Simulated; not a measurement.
## Electronic structure of BH$_{7}$NPSi in real space

```xyz
11

B    -1.1065    1.5644    0.0836
P    -0.7239   -0.2078    0.2806
N    -0.1110   -0.5712    1.8224
Si    0.7577   -0.7348   -1.3159
H    -1.3039    1.9373   -1.0345
H    -1.2730    2.2814    1.0226
H     0.7808   -0.1817    2.0863
H    -0.1940   -1.5346    2.1052
H     0.2058   -0.2858   -2.6187
H     0.9429   -2.2103   -1.3278
H     2.0906   -0.1138   -1.0832
```

Geometry: PBE0-D4/def2-TZVP.

Level of theory: RKS PBE0-D4/def2-TZVPP.

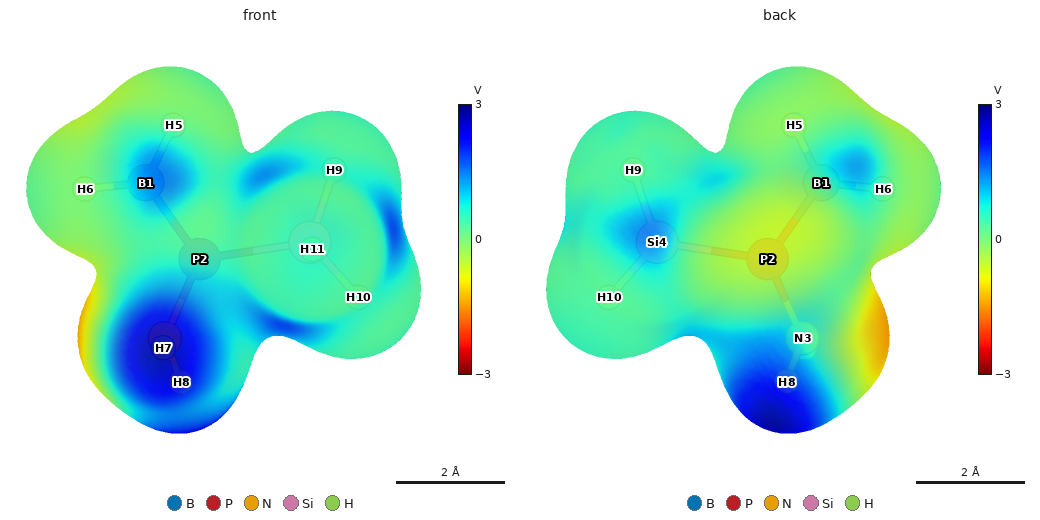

Figure 1. The molecular electrostatic potential painted on the density surface at 0.004 e/bohr³, seen from the front and from behind; red is negative and blue positive.

Question: Where is the surface potential most negative and most positive?

Answer: The most negative region (about −1.4 V, or −32 kcal/mol for a unit charge) lies over N3, the most positive (about +2.7 V, or +62 kcal/mol for a unit charge) over H7 and H8. N3 is a likely acceptor of a hydrogen bond.

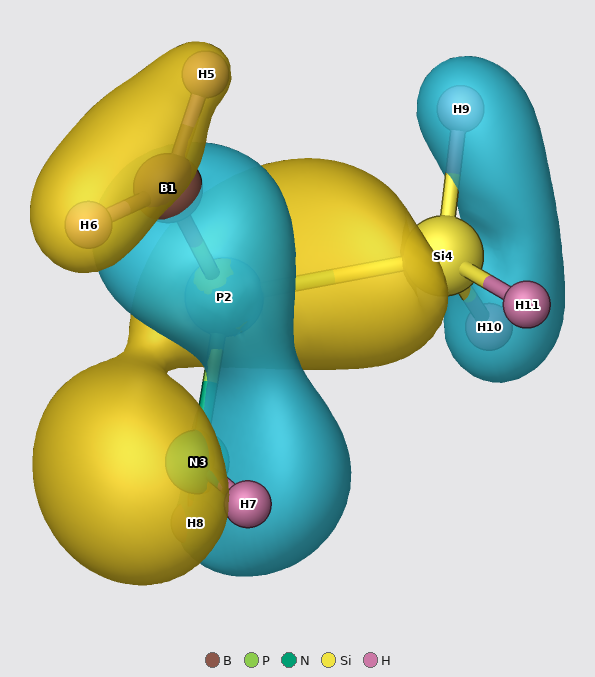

Figure 2. The HOMO−1 at ±0.08 Å⁻³ᐟ² (yellow and cyan are the two phases), seen at a tilt.

Question: Describe this orbital and give its energy.

Answer: Its weight (Hirshfeld) is mainly on N3 (about 40 %), P2 (about 25 %), Si4 (about 10 %) and B1 (about 10 %). Its energy is −7.50 eV.

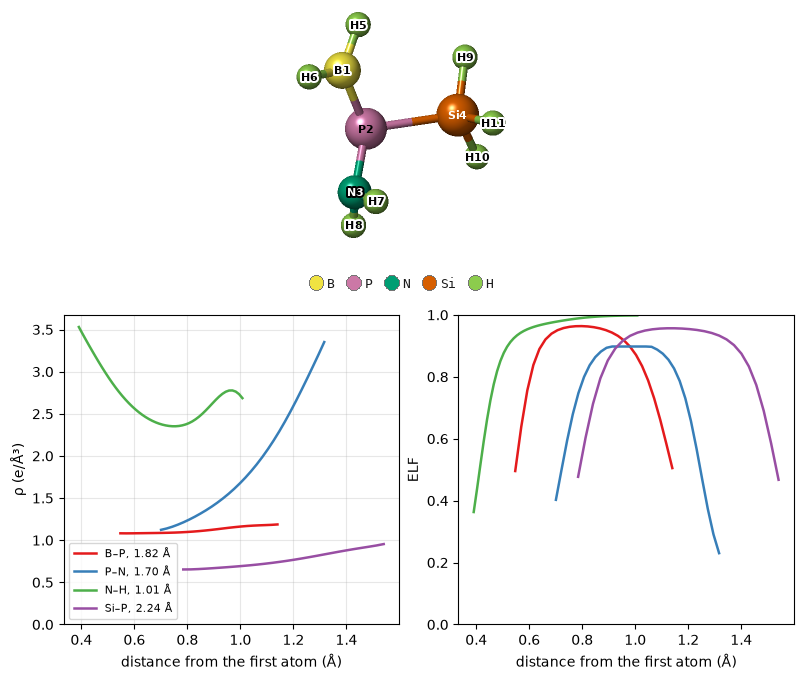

Figure 3. Electron density and ELF along straight lines between neighbouring atoms. The curves leave out the atomic cores. The structure is drawn too.

Question: What can be read from the curves?

Answer: B–P (1.82 Å): ρ at the midpoint is about 1.1 e/Å³; the ELF peaks at about 0.95 between the atoms, as expected for localised, covalent bonding.
P–N (1.70 Å): ρ is about 1.3 e/Å³ halfway; the ELF peaks at about 0.90 between the atoms; a polar covalent bond.
N–H (1.01 Å): the density is about 2.9 e/Å³ at the midpoint; the ELF climbs to about 1 towards the hydrogen, as it does in any bond to H: an ordinary covalent bond to hydrogen.
Si–P (2.24 Å): ρ at the midpoint is about 0.73 e/Å³; the ELF peaks at about 0.95 between the atoms: a shared electron pair.

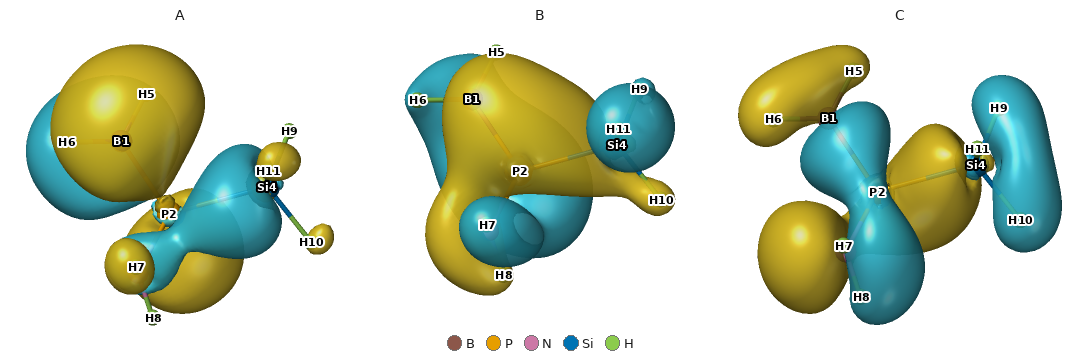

Figure 4. Three frontier orbitals at ±0.06 Å⁻³ᐟ² (yellow and cyan are the two phases), in no order.

Question: Which picture is the HOMO−1, the HOMO and the LUMO?

Answer: C is the HOMO−1 (−7.50 eV). It lies mainly on N3 (about 40 %), P2 (about 25 %), Si4 (about 10 %) and B1 (about 10 %). B is the HOMO (−6.90 eV). By Hirshfeld shares it lies mainly on P2 (about 55 %), B1 (about 15 %), N3 (about 10 %) and Si4 (about 10 %). A is the LUMO (−1.62 eV). By Hirshfeld shares it lies mainly on B1 (about 50 %), P2 (about 25 %) and Si4 (about 10 %).

Question: What is the HOMO–LUMO gap?

Answer: 5.28 eV between the orbital energies.

Time and hardware: the PBE0-D4/def2-TZVPP single point behind this (11 atoms in its input) took 4.8 s on 2 threads of Arm Neoverse V1. Launch command: `dft run in.yaml --threads 2 --pin off --events-out ev --progress --plain --max-ram 4352MiB`. The host was shared, so the time is rough. The program was a development build.
